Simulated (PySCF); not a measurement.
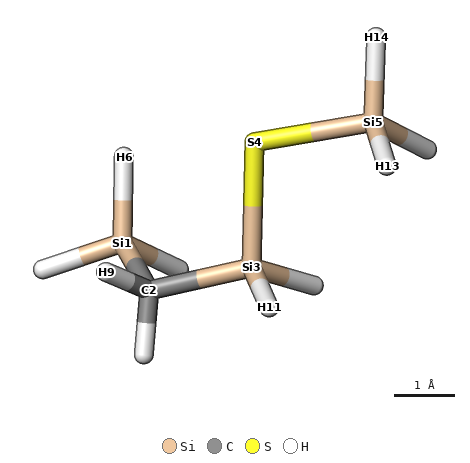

Fig. 1: The input geometry (stick view, seen at a tilt; atoms are numbered from 1 in the order of the input).

**CH$_{10}$SSi$_{3}$: excited-state calculation**

- system: CH$_{10}$SSi$_{3}$, SMILES [SiH3]C[SiH2]S[SiH3]
- method: TDA PBE0/def2-SVPD, vertical, gas phase, core orbitals frozen in the response (PySCF 2.14.0)

The geometry comes from this level: GFN2-xTB. It belongs to a series of runs on one base structure; here: PBE0/def2-SVPD; 3 states, TDA; guess atom.

Input file:
```
{"job": {"kind": "uv", "xc": "PBE0", "basis": "def2-SVPD", "nstates": 3, "ntriplets": 2, "tda": true, "scf": {"guess": "atom"}}, "charge": 0, "multiplicity": 1}
Si    -2.603699     0.195296    -0.538579
C     -1.597937    -0.206533     1.030192
Si     0.218199    -0.634117     0.746793
S      1.144775     1.134642    -0.064132
Si     3.161133     0.520526    -0.420146
H     -2.060755     1.371493    -1.209918
H     -3.992797     0.446232    -0.138786
H     -2.567778    -0.967998    -1.430218
H     -1.655578     0.647451     1.705529
H     -2.064716    -1.042741     1.550214
H      0.924777    -0.963274     1.985846
H      0.403341    -1.717468    -0.217752
H      3.777556     0.167735     0.853099
H      3.763275     1.692364    -1.029509
H      3.145789    -0.635617    -1.308651
```

The first line tells a small driver script what to run in PySCF; the rest is the geometry in Å.

Machine: 1 CPU thread, shared host.

Command:
```bash
OMP_NUM_THREADS=1 python <driver script> task.json out
```

What the program printed:
```
final grid: 112456 points
cycle   1  E = -1309.7121852950  dE =  7.442e-01  |g| = 7.396e-01  |ddm| = 4.468e+00
cycle   2  E = -1309.6206522052  dE =  9.153e-02  |g| = 8.784e-01  |ddm| = 2.051e+00
cycle   3  E = -1309.8552254216  dE = -2.346e-01  |g| = 8.190e-02  |ddm| = 1.276e+00
cycle   4  E = -1309.8573422589  dE = -2.117e-03  |g| = 3.115e-02  |ddm| = 1.899e-01
cycle   5  E = -1309.8576740123  dE = -3.318e-04  |g| = 5.762e-03  |ddm| = 6.578e-02
cycle   6  E = -1309.8576856581  dE = -1.165e-05  |g| = 1.643e-03  |ddm| = 1.405e-02
cycle   7  E = -1309.8576866138  dE = -9.557e-07  |g| = 2.987e-04  |ddm| = 3.463e-03
cycle   8  E = -1309.8576866463  dE = -3.249e-08  |g| = 6.533e-05  |ddm| = 7.419e-04
cycle   9  E = -1309.8576866476  dE = -1.264e-09  |g| = 2.411e-05  |ddm| = 1.731e-04
cycle  10  E = -1309.8576866478  dE = -1.928e-10  |g| = 3.241e-06  |ddm| = 5.189e-05
converged SCF energy = -1309.8576866478

Static polarisability (au): isotropic 115.585, principal 96.010 105.868 144.878

Singlet excitations
state   eV       nm        f      main configurations
  1   5.8187    213.1   0.01520   H->L 0.98
  2   5.9921    206.9   0.00027   H->L+1 0.94
  3   6.2768    197.5   0.00092   H->L+2 0.90

Triplet excitations (Tamm-Dancoff, eV): 5.4785 5.7878
```

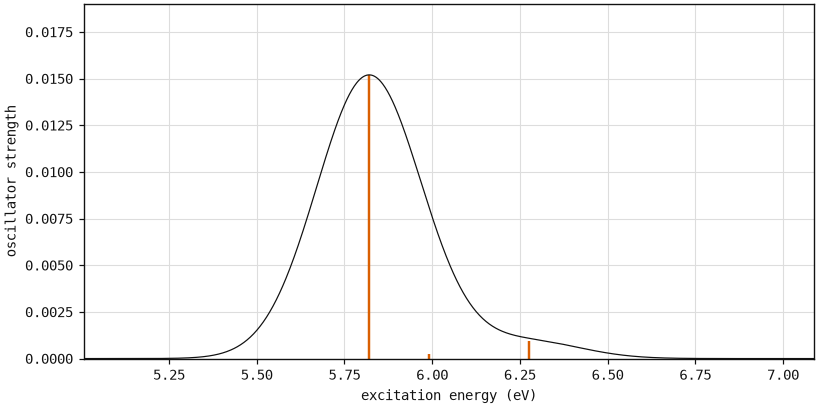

Fig. 2: Computed excitations as sticks (degenerate states added up, dark ones marked on the axis), with a Gaussian envelope of 0.35 eV full width at half maximum, scaled to the tallest. Of the 3 states the lowest lies at 5.82 eV (f = 0.015); the strongest line is at 5.82 eV, or 213 nm (f = 0.015).

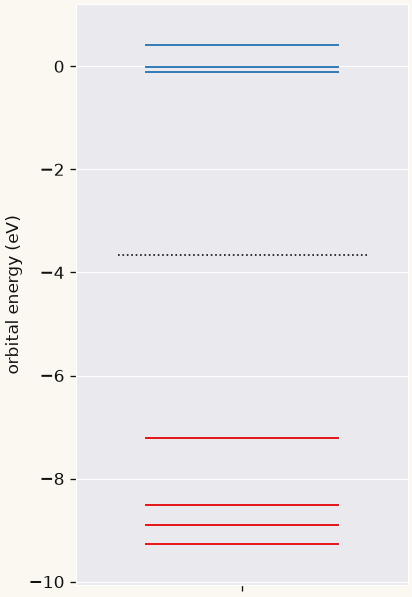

Fig. 3: Orbital energies near the frontier; the dotted line parts filled from empty levels, and levels within 0.02 eV of each other stand side by side. Highest filled −7.22 eV, lowest empty −0.12 eV, 7.10 eV apart.

Key numbers:

```json
{"quantity": "outcome", "value": "converged"}
{"quantity": "total energy", "value": "−1309.857687 hartree"}
{"quantity": "HOMO", "value": "−7.22 eV"}
{"quantity": "LUMO", "value": "−0.12 eV"}
{"quantity": "dipole moment", "value": "1.21 D"}
{"quantity": "mean polarisability", "value": "115.59 a.u."}
{"quantity": "lowest singlet excitation", "value": "5.82 eV"}
{"quantity": "wall time", "value": "33 s"}
{"quantity": "peak memory", "value": "0.92 GiB"}
```

Remarks:

Settings chosen away from the usual ones: PBE0/def2-SVPD; 3 states, TDA; guess atom.

Hardware: one thread of Arm Neoverse N1. The machine was shared with other jobs.
